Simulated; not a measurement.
**Geometry relaxation of WAu$_{3}$ (part 1 of 2)**

System: WAu$_{3}$ (Pm-3m, 4 atoms in the cell).
Method: DFT PBE, scalar-relativistic, plane waves, PAW, no spin polarisation.

The structure was made by swapping elements on the sites of another compound; it need not be a known phase. It belongs to a series of runs on one base structure; here: Cu3Au (L1_2) type (Pm-3m, No. 221). Figures and captions count atoms from 1; the log counts them from 0 in places.

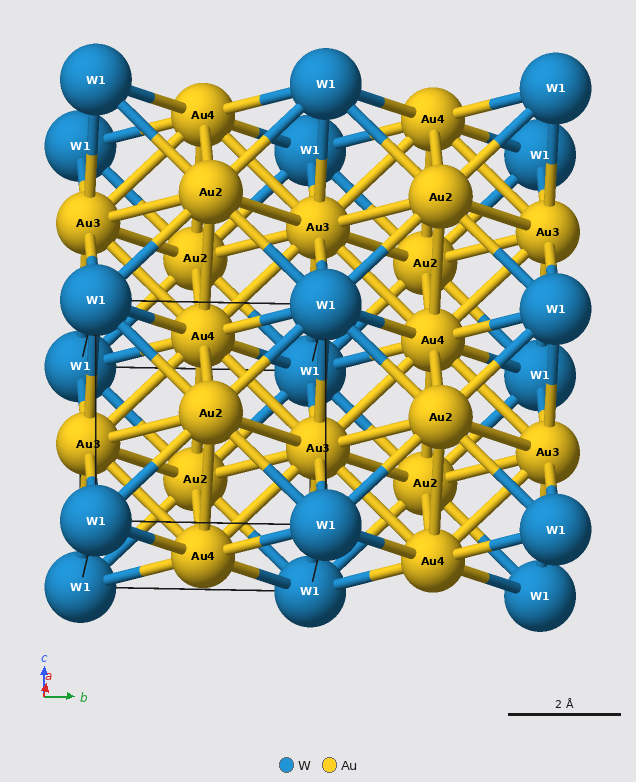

The starting structure (ball-and-stick view of the cell of the calculation, repeated 1 × 2 × 2, seen at an oblique angle; atoms are numbered from 1 in the order of the input).

**Input file**
```yaml
crystal:
  lattice:
    - [4.1143395521, 0.0, 0.0]
    - [0.0, 4.1143395521, 0.0]
    - [0.0, 0.0, 4.1143395521]
  atoms:
    - { symbol: W, position: [0.0, 0.0, 0.0] }
    - { symbol: Au, position: [0.0, 0.5, 0.5] }
    - { symbol: Au, position: [0.5, 0.0, 0.5] }
    - { symbol: Au, position: [0.5, 0.5, 0.0] }
basis:
  ecutwfc: 420
kpoints:
  mp_grid: { grid: [12, 12, 12] }
hamiltonian:
  xc: pbe
scf:
  occupations: { method: gaussian, width: 0.1 }
output:
  forces: true
  stress: true
  eigenvalues: true
relax:
  adjacent_minimum: "off"
  f_tol: 0.01
  max_steps: 80
  cell: { stress_tol: 0.05 }
```

Launched with:
```bash
dft run input.yaml --threads 1 --pin off --max-ram 2560MiB --backend cpu --events-out ev --progress --plain --runs-dir out
```

**The program's output**
```
Engine: dft, x86_64-unknown-linux-gnu
Pseudopotentials: kind: paw
Pseudopotential: W, paw, valence charge 14, recommended cutoff 420 eV (normal), W.paw
Pseudopotential: Au, paw, valence charge 19, recommended cutoff 420 eV (normal), Au.paw
Functional definition: PBE
  parameter kappa = 0.804
  parameter beta = 0.06672455060314922
  exchange = pbe_x(kappa = kappa, mu = beta*pi^2/3)
  correlation = pbe_c(beta = beta)
Crystal: 4 atoms, lattice volume = 69.647 Å³
Basis set: ecut = 420 eV, 1357 PW (Γ), exchange–correlation on 60×60×60 points (8 copies of the dense FFT grid, shifted against one another)
Bands: 43, of which v1, the nominal top of the filled ones, is band 36 counted from 1 (35 counted from 0)
Symmetry: 48 space group operations
Space group: Pm-3m (ITA 221), of the structure as read, at distance tolerance 4.1e-5 Å
k-points: 84 of 1728
Non-local potential: W, projectors of the file, l = 0: 3, l = 1: 2, l = 2: 2, l = 3: 1
Non-local potential: Au, projectors of the file, l = 0: 3, l = 1: 2, l = 2: 2, l = 3: 1
PAW form: soft (Blöchl's): semilocal exchange-correlation on the pseudo side does not see the compensation charge
PAW one-centre angular grid: W, 590 points (default); XC on 64 Gauss nodes
PAW one-centre angular grid: Au, 590 points (default); XC on 64 Gauss nodes
Initial density: superposition of atomic densities (neutral atoms: chi_scale 0, normalization atom), corrected by the library's trained network
Initial wavefunctions: pseudopotential atomic-orbital guess
Functional: x = pbe(κ = 0.804, μ = 0.2195149727645171), c = pbe(β = 0.06672455060314922)
SCF iter   1: F=—  HF=-49830.046037 eV  |F-HF|=—  |Δ(HF+E_count)|=         —  Δρ=6.29e-3  dr2=5.53e-2  ethr=1.77e-3  ⟨swp⟩=5.5  Hψ=11462  notcnv=0  defer=17
preconditioner: auto → Kerker (q_TF=auto, 2.737 Å⁻¹)  [metal: Δε(μ)=0.005 eV  Ē_g=8.006 eV  σ=0.100 eV  W_gap=0.03  n_scr=26 (ndim 8)  ℏωp=27.8 eV  f_vac=0.000  D(μ)=9.45/eV (n_scr^D=146)]
SCF iter   2: F=—  HF=-49830.045451 eV  |F-HF|=—  |Δ(HF+E_count)|=   5.85e-4  Δρ=3.47e-3  dr2=1.75e-2  ethr=7.79e-5  ⟨swp⟩=1.0  Hψ=4284  notcnv=0  defer=21
SCF iter   3: F=—  HF=-49830.044178 eV  |F-HF|=—  |Δ(HF+E_count)|=   1.27e-3  Δρ=4.50e-4  dr2=2.40e-4  ethr=2.47e-5  ⟨swp⟩=1.8  Hψ=3593  notcnv=0  defer=21
SCF iter   4: F=—  HF=-49830.044186 eV  |F-HF|=—  |Δ(HF+E_count)|=   8.51e-6  Δρ=9.43e-5  dr2=4.90e-6  ethr=3.38e-7  ⟨swp⟩=2.3  Hψ=5154  notcnv=0  defer=21
SCF iter   5: F=—  HF=-49830.044179 eV  |F-HF|=—  |Δ(HF+E_count)|=   7.06e-6  Δρ=2.26e-5  dr2=7.78e-7  ethr=6.90e-9  ⟨swp⟩=2.1  Hψ=5431  notcnv=0  defer=21
SCF iter   6: F=-49830.044179 eV  HF=-49830.044179 eV  |F-HF|=1.40e-8  |Δ(HF+E_count)|=   7.13e-8  Δρ=7.08e-6  dr2=4.63e-8  ethr=1.41e-10  ⟨swp⟩=7.6  Hψ=14375  notcnv=0
SCF 1 converged in 6 iterations: F = -49830.044179 eV  dr2 = 4.63e-8
  greatest PAW one-centre occupation: 1.000 electrons in one spin orbital (limit 2), on the Au atom at site 3 (counted from 0), in its partial waves of l = 0
relax step   1: F+E_penalty+E_count = -49830.04417932 eV  Δ(F+E_penalty+E_count) = +0.000e0 eV  max|allowed force component| = 3.944e-29 eV/Å  Δτ_max = 0.0000 Å  P = +1.210 GPa  Ω = 69.647 Å³  (6 SCF iters, dr2 threshold 1.00e-7 eV, accepted)
Crystal: 4 atoms, lattice volume = 71.421 Å³
Basis set: ecut = 420 eV, 1365 PW (Γ), exchange–correlation on 60×60×60 points (8 copies of the dense FFT grid, shifted against one another)
Initial density: handed on by an earlier stage of this run
Initial wavefunctions: those handed on with the density
iter 1 solved again at ethr=1.10e-4 eV; its pass at ethr=3.10e-3 eV (dr2=7.79e-2 eV) is discarded
SCF iter   1: F=—  HF=-49830.042560 eV  |F-HF|=—  |Δ(HF+E_count)|=         —  Δρ=6.57e-3  dr2=7.92e-2  ethr=1.10e-4  ⟨swp⟩=1.1  Hψ=14920  notcnv=0
preconditioner: auto → Kerker (q_TF=auto, 2.726 Å⁻¹)  [metal: Δε(μ)=0.001 eV  Ē_g=7.802 eV  σ=0.100 eV  W_gap=0.01  n_scr=26 (ndim 8)  ℏωp=27.4 eV  f_vac=0.000  D(μ)=9.51/eV (n_scr^D=146)]
SCF iter   2: F=—  HF=-49830.035303 eV  |F-HF|=—  |Δ(HF+E_count)|=   7.26e-3  Δρ=3.40e-3  dr2=2.30e-2  ethr=1.10e-4  ⟨swp⟩=1.0  Hψ=3613  notcnv=0
SCF iter   3: F=—  HF=-49830.032416 eV  |F-HF|=—  |Δ(HF+E_count)|=   2.89e-3  Δρ=4.49e-4  dr2=2.03e-4  ethr=3.24e-5  ⟨swp⟩=1.4  Hψ=3647  notcnv=0
SCF iter   4: F=—  HF=-49830.032405 eV  |F-HF|=—  |Δ(HF+E_count)|=   1.07e-5  Δρ=1.18e-4  dr2=1.46e-5  ethr=2.86e-7  ⟨swp⟩=2.2  Hψ=5333  notcnv=0
SCF iter   5: F=—  HF=-49830.032402 eV  |F-HF|=—  |Δ(HF+E_count)|=   3.14e-6  Δρ=3.48e-5  dr2=1.59e-6  ethr=2.06e-8  ⟨swp⟩=2.3  Hψ=5480  notcnv=0
SCF iter   6: F=-49830.032402 eV  HF=-49830.032402 eV  |F-HF|=1.09e-7  |Δ(HF+E_count)|=   2.54e-7  Δρ=1.24e-5  dr2=1.84e-7  ethr=5.63e-10  ⟨swp⟩=5.4  Hψ=13769  notcnv=0
SCF 2 converged in 6 iterations: F = -49830.032402 eV  dr2 = 1.84e-7
  greatest PAW one-centre occupation: 1.000 electrons in one spin orbital (limit 2), on the Au atom at site 2 (counted from 0), in its partial waves of l = 0
relax step   2: F+E_penalty+E_count = -49830.03240191 eV  Δ(F+E_penalty+E_count) = +1.178e-2 eV  max|allowed force component| = 1.318e-29 eV/Å  Δτ_max = 0.0000 Å  P = -3.110 GPa  Ω = 71.421 Å³  energy of the carried Pulay correction = -6.180e-4 eV  (6 SCF iters, dr2 threshold 4.00e-7 eV, rejected (line search))
Crystal: 4 atoms, lattice volume = 70.135 Å³
iter 1 solved again at ethr=6.20e-5 eV; its pass at ethr=3.10e-3 eV (dr2=4.40e-2 eV) is discarded
SCF iter   1: F=—  HF=-49830.050966 eV  |F-HF|=—  |Δ(HF+E_count)|=         —  Δρ=4.89e-3  dr2=4.26e-2  ethr=6.20e-5  ⟨swp⟩=1.0  Hψ=14160  notcnv=0
preconditioner: auto → Kerker (q_TF=auto, 2.734 Å⁻¹)  [metal: Δε(μ)=0.002 eV  Ē_g=7.861 eV  σ=0.100 eV  W_gap=0.01  n_scr=26 (ndim 8)  ℏωp=27.7 eV  f_vac=0.000  D(μ)=9.70/eV (n_scr^D=146)]
SCF iter   2: F=—  HF=-49830.047277 eV  |F-HF|=—  |Δ(HF+E_count)|=   3.69e-3  Δρ=2.53e-3  dr2=1.23e-2  ethr=5.99e-5  ⟨swp⟩=1.0  Hψ=3612  notcnv=0
SCF iter   3: F=—  HF=-49830.045768 eV  |F-HF|=—  |Δ(HF+E_count)|=   1.51e-3  Δρ=3.55e-4  dr2=1.74e-4  ethr=1.73e-5  ⟨swp⟩=1.2  Hψ=3633  notcnv=0
SCF iter   4: F=—  HF=-49830.045758 eV  |F-HF|=—  |Δ(HF+E_count)|=   1.04e-5  Δρ=8.59e-5  dr2=5.40e-6  ethr=2.45e-7  ⟨swp⟩=1.9  Hψ=4404  notcnv=0
SCF iter   5: F=—  HF=-49830.045764 eV  |F-HF|=—  |Δ(HF+E_count)|=   6.30e-6  Δρ=2.38e-5  dr2=8.31e-7  ethr=7.61e-9  ⟨swp⟩=2.0  Hψ=5280  notcnv=0
SCF iter   6: F=—  HF=-49830.045764 eV  |F-HF|=—  |Δ(HF+E_count)|=   1.22e-7  Δρ=7.32e-6  dr2=6.00e-8  ethr=1.17e-9  ⟨swp⟩=2.3  Hψ=5215  notcnv=0
SCF iter   7: F=—  HF=-49830.045764 eV  |F-HF|=—  |Δ(HF+E_count)|=   6.82e-9  Δρ=1.35e-6  dr2=1.51e-9  ethr=8.46e-11  ⟨swp⟩=2.1  Hψ=4939  notcnv=0
SCF iter   8: F=—  HF=-49830.045764 eV  |F-HF|=—  |Δ(HF+E_count)|=  1.75e-10  Δρ=3.76e-7  dr2=1.03e-10  ethr=2.12e-12  ⟨swp⟩=2.0  Hψ=5102  notcnv=0
SCF iter   9: F=-49830.045764 eV  HF=-49830.045764 eV  |F-HF|=1.46e-11  |Δ(HF+E_count)|=  7.28e-12  Δρ=5.27e-8  dr2=1.37e-12  ethr=1.00e-12  ⟨swp⟩=4.0  Hψ=11526  notcnv=0
the search or the solves at the SCF's close seem to have found levels that the self-consistency loop had missed (the run counts 1). By its estimate they hold under 1e-12 electrons; where the run keeps them, the occupations were computed again with them
SCF 3 converged in 9 iterations: F = -49830.045764 eV  dr2 = 1.37e-12
relax step   3: F+E_penalty+E_count = -49830.04576378 eV  Δ(F+E_penalty+E_count) = -1.584e-3 eV  max|allowed force component| = 1.310e-28 eV/Å  Δτ_max = 0.0000 Å  P = -0.048 GPa  Ω = 70.135 Å³  energy of the carried Pulay correction = -1.716e-4 eV  (9 SCF iters, accepted)
Initial wavefunctions: pseudopotential atomic-orbital guess (no wavefunctions were taken with the density)
iter 1 solved again at ethr=9.41e-9 eV; its pass at ethr=3.10e-3 eV (dr2=6.68e-6 eV) is discarded
SCF iter   1: F=—  HF=-49830.045928 eV  |F-HF|=—  |Δ(HF+E_count)|=         —  Δρ=1.70e-5  dr2=3.46e-8  ethr=9.41e-9  ⟨swp⟩=4.5  Hψ=23000  notcnv=0
preconditioner: auto → Kerker (q_TF=auto, 2.734 Å⁻¹)  [metal: Δε(μ)=0.002 eV  Ē_g=7.896 eV  σ=0.100 eV  W_gap=0.01  n_scr=26 (ndim 8)  ℏωp=27.7 eV  f_vac=0.000  D(μ)=9.64/eV (n_scr^D=146)]
SCF iter   2: F=—  HF=-49830.045934 eV  |F-HF|=—  |Δ(HF+E_count)|=   6.27e-6  Δρ=8.98e-6  dr2=9.34e-9  ethr=4.88e-11  ⟨swp⟩=2.0  Hψ=6595  notcnv=0
SCF iter   3: F=—  HF=-49830.045934 eV  |F-HF|=—  |Δ(HF+E_count)|=   4.69e-9  Δρ=1.18e-6  dr2=2.50e-10  ethr=1.32e-11  ⟨swp⟩=3.0  Hψ=6567  notcnv=0
iter 4 did not close the SCF: its close was put off for the readings that it lacked (scf_convergence_deferred on its scf_iter line)
SCF iter   4: F=-49830.045934 eV  HF=-49830.045934 eV  |F-HF|=2.91e-11  |Δ(HF+E_count)|=  1.60e-10  Δρ=1.18e-7  dr2=8.38e-12  ethr=1.00e-12  ⟨swp⟩=1.0  Hψ=3612  notcnv=0
iter 5 did not close the SCF: its close was put off for the readings that it lacked (scf_convergence_deferred on its scf_iter line)
SCF iter   5: F=-49830.045934 eV  HF=-49830.045934 eV  |F-HF|=1.46e-11  |Δ(HF+E_count)|=  1.46e-11  Δρ=2.42e-8  dr2=5.13e-13  ethr=1.00e-12  ⟨swp⟩=1.0  Hψ=3612  notcnv=0
iter 6 did not close the SCF: its close was put off for the readings that it lacked (scf_convergence_deferred on its scf_iter line)
SCF iter   6: F=-49830.045934 eV  HF=-49830.045934 eV  |F-HF|=7.28e-12  |Δ(HF+E_count)|=  7.28e-12  Δρ=7.76e-9  dr2=4.47e-14  ethr=1.00e-12  ⟨swp⟩=1.0  Hψ=3612  notcnv=0
iter 7 did not close the SCF: its close was put off for the readings that it lacked (scf_convergence_deferred on its scf_iter line)
SCF iter   7: F=-49830.045934 eV  HF=-49830.045934 eV  |F-HF|=7.28e-12  |Δ(HF+E_count)|=  7.28e-12  Δρ=1.72e-9  dr2=1.51e-15  ethr=1.00e-12  ⟨swp⟩=1.0  Hψ=3612  notcnv=0
SCF iter   8: F=-49830.045934 eV  HF=-49830.045934 eV  |F-HF|=2.18e-11  |Δ(HF+E_count)|=  2.18e-11  Δρ=3.61e-10  dr2=1.20e-16  ethr=1.00e-12  ⟨swp⟩=1.0  Hψ=7579  notcnv=0
SCF 4 converged in 8 iterations: F = -49830.045934 eV  dr2 = 1.20e-16
relax step   4: F+E_penalty+E_count = -49830.04593408 eV  Δ(F+E_penalty+E_count) = -1.703e-4 eV  max|allowed force component| = 7.179e-29 eV/Å  Δτ_max = 0.0000 Å  P = -0.050 GPa  Ω = 70.135 Å³  stress off target by 4.96e-2 GPa  SCF on the basis re-selected at this cell (its energy is not comparable with the rows above)  (8 SCF iters)
```

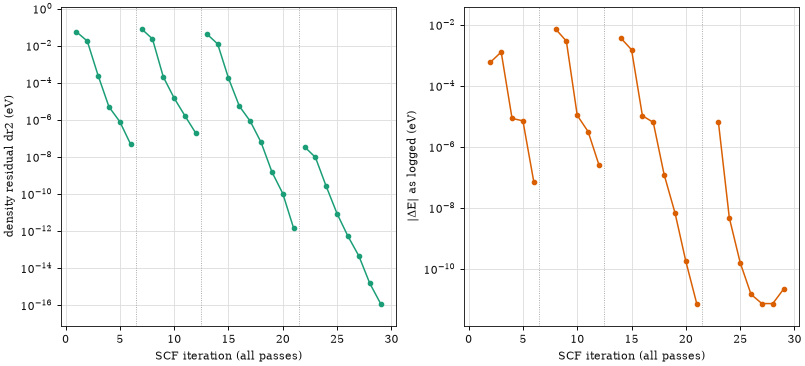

Convergence of the self-consistent field: density residual dr2 and size of the energy change against the SCF iteration. The dotted lines part the SCF passes of the relaxation: geometry steps, rejected trials and re-solves on a re-selected basis. The passes take 6, 6, 9 and 8 iterations.

Cost: the PBE cell relaxation behind this (4 atoms in its input) needed 27 s (wall time) on one thread of Intel Xeon 6975P-C (Granite Rapids), with a peak memory of 0.52 GiB. The host was shared, and the program was a development build.
